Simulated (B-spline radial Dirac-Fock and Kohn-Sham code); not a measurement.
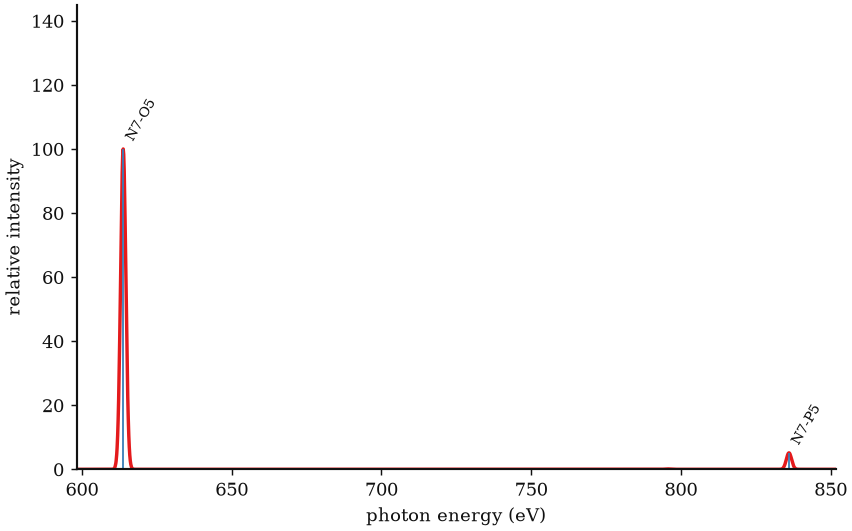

Figure. X-ray emission lines that fill an N7 (4f7/2) hole, broadened by a Gaussian of 2.1 eV full width. Multiplet splitting by the open shell is left out. It refers to Hs⁺, configuration [Rn] 5f14 6d5 7s2. Computed with a B-spline radial code: independent-particle rates on relativistic LDA orbitals of the hole state (multipoles to L = 3), energies from Dirac–Fock ΔSCF.

The strongest line is N7-O5 at 613.8 eV with 95.0 % of the photons, then N7-P5 at 836.1 eV (4.9 %), N7-O7 at 795.4 eV (0.12 %). The hole has a width of 1.38 eV and a fluorescence yield of 3.29 × 10⁻⁴.
